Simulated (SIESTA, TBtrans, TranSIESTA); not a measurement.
# Green-function transport: Pd(111) with the stacking steps -, first of a series, part 4 of 4

Aim: the trend of the conductance over a series that starts from Pd(111) with the stacking steps -. The current runs along the third cell vector; the first and last atoms are layers of the leads.

SIESTA 5.4.2, TranSIESTA 5.4.2 and TBtrans 5.4.2; PBE, numerical atomic orbitals (DZP), PseudoDojo norm-conserving files converted to PSML; Green functions with half-infinite leads (the session's first sound run).

So far, conductance (G₀): step 4 (T(E) at 0 V, 14 atoms, case reversed stacking steps 1) 0.849; step 8 (15 atoms, case reversed stacking steps 3) 0.865; step 10 (17 atoms, case reversed stacking steps 4) 0.858; step 12 (19 atoms, case reversed stacking steps 5) 0.904; step 14 (20 atoms, case reversed stacking steps 7) 0.852.

In doubt: a PseudoDojo file used here is known to give poor structures and forces (steps 4, 6, 8, 10, 12, 14, 15, 16), which bears on pressures, cells, forces and phonons.

## (15) The junction at zero bias, 22 atoms, case reversed stacking steps 8

This step: PBE, numerical atomic orbitals (DZP), PseudoDojo norm-conserving files converted to PSML; open system by non-equilibrium Green functions (TranSIESTA 5.4.2).

System of this step: Pd(111) with the stacking steps - - - - - - - -. The cell holds 22 atoms: 22 Pd. Its edges and angles: a = 2.786 Å, b = 2.786 Å, c = 50.045 Å, α = 90.0°, β = 90.0°, γ = 60.0°. Regions: left electrode layer, 3 atoms (3 Pd); scattering region, 16 atoms (16 Pd); right electrode layer, 3 atoms (3 Pd). The structure's axis is c.

Changed here: reversed stacking steps 8.

The input, DEV.fdf:

```
SystemLabel DEV
NumberOfAtoms 22
NumberOfSpecies 1
%block ChemicalSpeciesLabel
  1 46 Pd
%endblock ChemicalSpeciesLabel
LatticeConstant 1.0 Ang
%block LatticeVectors
  2.786001 0.000000 0.000000
  1.393000 2.412747 0.000000
  0.000000 0.000000 50.044721
%endblock LatticeVectors
AtomicCoordinatesFormat Ang
%block AtomicCoordinatesAndAtomicSpecies
  0.000000 0.000000 1.137380 1
  1.393000 0.804249 3.412140 1
  2.786001 1.608498 5.686900 1
  0.000000 0.000000 7.961660 1
  1.393000 0.804249 10.236420 1
  2.786001 1.608498 12.511180 1
  1.393000 0.804249 14.785940 1
  0.000000 0.000000 17.060700 1
  2.786001 1.608498 19.335461 1
  1.393000 0.804249 21.610221 1
  0.000000 0.000000 23.884981 1
  2.786001 1.608498 26.159741 1
  1.393000 0.804249 28.434501 1
  0.000000 0.000000 30.709261 1
  1.393000 0.804249 32.984021 1
  2.786001 1.608498 35.258781 1
  0.000000 0.000000 37.533541 1
  1.393000 0.804249 39.808301 1
  2.786001 1.608498 42.083061 1
  0.000000 0.000000 44.357821 1
  1.393000 0.804249 46.632581 1
  2.786001 1.608498 48.907341 1
%endblock AtomicCoordinatesAndAtomicSpecies
XC.Functional GGA
XC.Authors PBE
PAO.BasisSize DZP
PAO.EnergyShift 0.01 Ry
PAO.SplitNorm 0.15
Mesh.Cutoff 300 Ry
ElectronicTemperature 300 K
Spin non-polarized
MaxSCFIterations 200
SCF.MustConverge true
SCF.DM.Tolerance 0.002
SCF.H.Tolerance 0.03 eV
TS.SCF.DM.Tolerance 0.0001
TS.SCF.H.Tolerance 2.205e-04 Ry
SCF.Mixer.Method Pulay
SCF.Mixer.Weight 0.05
SCF.Mixer.History 10
WriteMullikenPop 1
%block kgrid.MonkhorstPack
  10 0 0 0.0
  0 10 0 0.0
  0 0 2 0.0
%endblock kgrid.MonkhorstPack
%block TS.Elecs
  Left
  Right
%endblock TS.Elecs
%block TS.Elec.Left
  HS ELEC.TSHS
  DM-init bulk
  chemical-potential Left
  semi-inf-direction -A3
  electrode-position 1
  bulk true
  Eta 0.0001 eV
  Out-of-core true
  tbt.Out-of-core false
%endblock TS.Elec.Left
%block TS.Elec.Right
  HS ELEC.TSHS
  DM-init bulk
  chemical-potential Right
  semi-inf-direction +A3
  electrode-position end -1
  bulk true
  Eta 0.0001 eV
  Out-of-core true
  tbt.Out-of-core false
%endblock TS.Elec.Right
%block TS.ChemPots
  Left
  Right
%endblock TS.ChemPots
%block TS.ChemPot.Left
  mu V/2
  contour.eq
    begin
      C-Left
      T-Left
    end
%endblock TS.ChemPot.Left
%block TS.Contour.C-Left
  part circle
  from -110.0 eV + V/2 to -10 kT + V/2
  points 40
  method g-legendre
%endblock TS.Contour.C-Left
%block TS.Contour.T-Left
  part tail
  from prev to inf
  points 10
  method g-fermi
%endblock TS.Contour.T-Left
%block TS.ChemPot.Right
  mu -V/2
  contour.eq
    begin
      C-Right
      T-Right
    end
%endblock TS.ChemPot.Right
%block TS.Contour.C-Right
  part circle
  from -110.0 eV - V/2 to -10 kT - V/2
  points 40
  method g-legendre
%endblock TS.Contour.C-Right
%block TS.Contour.T-Right
  part tail
  from prev to inf
  points 10
  method g-fermi
%endblock TS.Contour.T-Right
TS.Elecs.Neglect.Principal true
TS.Contours.Eq.Pole 2.5 eV
%block TS.Contours.nEq
  neq
%endblock TS.Contours.nEq
%block TS.Contour.nEq.neq
  part line
  from -|V|/2 - 5 kT to |V|/2 + 5 kT
  delta 0.02 eV
  method mid-rule
%endblock TS.Contour.nEq.neq
Diag.ParallelOverK true
SaveElectrostaticPotential true
DM.UseSaveDM true
SolutionMethod transiesta
TS.Voltage 0 eV
TS.SCF.dQ.Converge false
TS.Contours.nEq.Eta 0.005 eV
```

Started as:

```console
$ OMP_NUM_THREADS=1 mpirun -n 4 siesta DEV.fdf > s6.scf0.out
```

What it wrote:

```text
[...]
initatomlists: Number of atoms, orbitals, and projectors:     22   418   396
siesta: k-grid: Number of k-points = 116
ts: Voltage                                         =    0.0000 Volts
Attempting to read DM, EDM from TSDE file... Failed...
Attempting to read DM from file... Failed...
InitMesh: MESH = 30 x 30 x 540 = 486000
[...]
iscf     Eharris(eV)        E_KS(eV)     FreeEng(eV)     dDmax    Ef(eV) dHmax(eV)
[...]
ts-scf:   79   -88696.651809   -88696.653372   -88696.653372  0.000077 -5.827789  0.006073
[...]
ts-scf:   81   -88696.653764   -88696.653466   -88696.653466  0.000039 -5.827789  0.004188
ts-q:   287.576    53.576     0.424    53.576     0.424  0.949E-03
ts-scf:   82   -88696.654392   -88696.653923   -88696.653923  0.000034 -5.827789  0.000968
[...]
SCF Convergence by DM+H criterion
max |DM_out - DM_in|         :     0.0000340629
max |H_out - H_in|      (eV) :     0.0009683663
     Q(TS) - Q(dev)          :     0.0009490220
SCF cycle converged after 82 iterations
Total charge                  [Q]  :    396.00095
Excess charge                [dQ]  :  9.49022E-04
siesta:         Total =  -81088.917384
siesta:         Fermi =      -5.827789
Job completed
```

Wall time 20 min (4 MPI ranks of Arm Neoverse V1, shared host); peak memory 1.2 GiB.

The open region is not held to a fixed charge; it ends 9.5e-4 electron over neutrality, which is small.

## (16) Transmission at zero bias, 22 atoms, case reversed stacking steps 8

This step: PBE, numerical atomic orbitals (DZP), PseudoDojo norm-conserving files converted to PSML; open system by non-equilibrium Green functions (TBtrans 5.4.2).

The input, TBT.fdf:

```
TS.Voltage 0 eV
%block TBT.k
  18 0 0 0.0
  0 18 0 0.0
  0 0 1 0.0
%endblock TBT.k
%block TBT.Contour.line
  from -1.02 eV to 1.02 eV
  delta 0.04 eV
  method mid-rule
%endblock TBT.Contour.line
TBT.T.Bulk true
TBT.DOS.Gf true
TBT.T.Eig 0
TBT.Elecs.Eta 0.0001 eV
%include DEV.fdf
```

Started as:

```console
$ OMP_NUM_THREADS=1 mpirun -n 4 tbtrans TBT.fdf > s6.tbt0.out
```

What it wrote:

```text
[set-up: chosen lines alone; mixer, timer, moment and ruler lines and repeats of a warning are left out throughout]
                           *  WELCOME TO TBtrans  *
reinit: Reading from file TBT.fdf
reinit: System Label: DEV
tbt: Number of transport k-points = 164
tbt: Electronic temperature (reference)             =  300.0000 K
tbt: No applied bias
tbt:           >> Electrodes <<
tbt: >> Left
tbt:   Chemical shift                               =    0.000000 eV
tbt:   Electronic temperature                       =  300.000000 K
[...]
tbt:   Electronic temperature                       =  300.000000 K
tbt:   Electrode self-energy imaginary Eta          =  0.1000E-03 eV
ts:              >> TBtrans contour <<
 Left principal cell is perfect!
 Right principal cell is perfect!
Region (16): [A]-device
  [ 4 -- 19 ]
  [ 1 -- 3 ]
  [ 4 -- 6 ]
  [ 20 -- 22 ]
  [ 17 -- 19 ]
Region (6): [TRI] device region
tbt: [memory] sum of electrode and sparse: 7.959 MB
tbt: Estimated file size of DEV.TBT.nc: 13.443 MB
[...]
Currents (ensure entire Fermi function window):
Left -> Right, V [V] / I [A]:  0.00000     V /  0.00000     A
Left -> Right, V [V] / P [W]:  0.00000     V /  0.00000     W
```

Elapsed: 68 s, on 4 MPI ranks; peak memory 0.22 GiB.

One spin. Table of transmission by energy, zero at the Fermi level:

| energy (eV) | transmission |
| --- | --- |
| -1.000 | 1.30 |
| -0.800 | 1.32 |
| -0.600 | 1.54 |
| -0.400 | 1.49 |
| -0.280 | 1.64 |
| -0.200 | 1.53 |
| 0.000 | 0.827 |
| 0.200 | 0.412 |
| 0.400 | 0.435 |
| 0.600 | 0.500 |
| 0.800 | 0.506 |
| 1.000 | 0.542 |

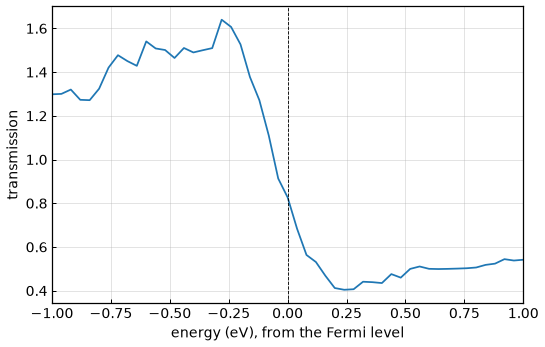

Transmission against energy.

The conductance is 0.817 G0, 3.8 % under that of the case reversed stacking steps 1. Per area that is a resistance of 0.00106 Ω µm², or 0.434 fΩ m² once the contact resistance of the lead's 1.383 channels (thermal mean) is taken off.

## (17) Comparing the runs

The runs compared:

| case | conductance (G₀) |
| --- | --- |
| reversed stacking steps 1 | 0.8495 |
| reversed stacking steps 2 | 0.9281 |
| reversed stacking steps 3 | 0.8649 |
| reversed stacking steps 4 | 0.8581 |
| reversed stacking steps 5 | 0.9037 |
| reversed stacking steps 7 | 0.8522 |
| reversed stacking steps 8 | 0.8173 |

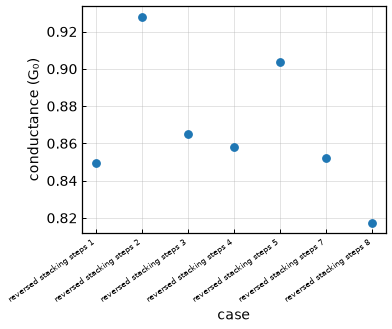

The series as plots.

The runs together. The transmission by energy, zero at the Fermi level:

```csv
energy (eV),reversed stacking steps 1,reversed stacking steps 2,reversed stacking steps 3,reversed stacking steps 5,reversed stacking steps 7,reversed stacking steps 8
-1.000,1.43,1.45,1.33,1.30,1.30,1.30
-0.800,1.49,1.43,1.44,1.43,1.37,1.32
-0.720,1.57,1.55,1.57,1.49,1.48,1.48
-0.680,1.50,1.55,1.58,1.43,1.50,1.45
-0.600,1.49,1.55,1.54,1.51,1.53,1.54
-0.400,1.50,1.59,1.54,1.54,1.55,1.49
-0.280,1.60,1.73,1.54,1.67,1.63,1.64
-0.200,1.57,1.59,1.46,1.51,1.58,1.53
0.000,0.841,0.919,0.862,0.972,0.873,0.827
0.200,0.452,0.483,0.445,0.458,0.423,0.412
0.400,0.441,0.444,0.463,0.430,0.438,0.435
0.600,0.504,0.512,0.492,0.499,0.519,0.500
0.800,0.520,0.521,0.505,0.519,0.505,0.506
1.000,0.533,0.535,0.534,0.547,0.547,0.542
```

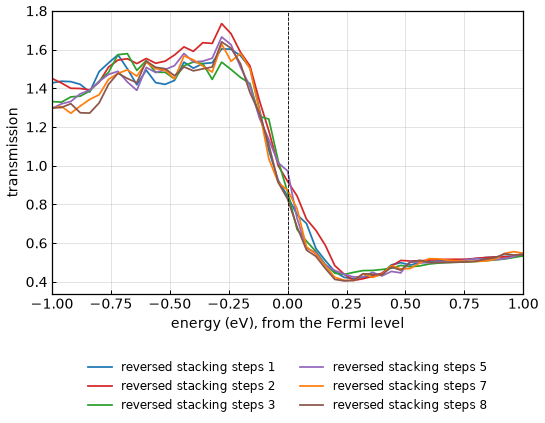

Transmission against energy.

## (18) Trend over the series

This step: conductance over a series of junctions (SIESTA post-processed).

The members are gathered to read the trend.

Table of conductance by reversed stacking steps:

```csv
reversed stacking steps,"conductance (G0 = 2e²/h, a cell)"
1.00,0.849
2.00,0.928
3.00,0.865
4.00,0.858
5.00,0.904
7.00,0.852
8.00,0.817
```

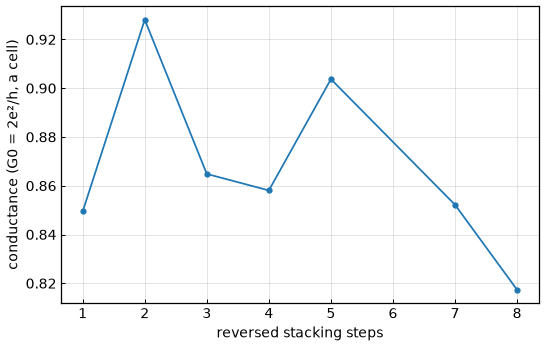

Conductance against reversed stacking steps.

## (19) What came out

| Quantity | Value |
| --- | --- |
| conductance, reversed stacking steps 1 | 0.849 G₀ |
| conductance, reversed stacking steps 8 | 0.817 G₀ |

What this shows: The conductance goes from 0.849 to 0.817 G0 as the reversed stacking steps goes from 1 to 8, not monotonically: its largest value, 0.928 G0, lies at 2 and its least, 0.817 G0, at 8. In the case reversed stacking steps 1 the junction passes 61 % of what the lead's channels allow. The geometry stands as built, unrelaxed. In the case reversed stacking steps 4 T(E) doesn't run one way near the Fermi level; it lies from 0.59 to 1.0 within 0.08 eV. The transverse mesh and the energy step were not refined, so the conductance is not shown to be converged. TranSIESTA warns that the electrodes have fewer than the 20 k-points along the current that it recommends. Of the session's 25 records, 9 are not shown: repeated electrode runs and relaxations, cycles of the same form as earlier ones, some side tests of settings, or summaries that rest on unsound runs.

[Logs are printed without paths, hosts, clocks, repeated set-up lines and the standing remarks that a program may print on its own settings, such as how far it seeks lower states.]

[Hosts, paths, dates, database ids (printed as entryN), source tags and the programs' standing remarks are cut or masked in the printed files.]

[The hand estimate by Mott's formula is printed only where it lies within 25 % of the full integral.]
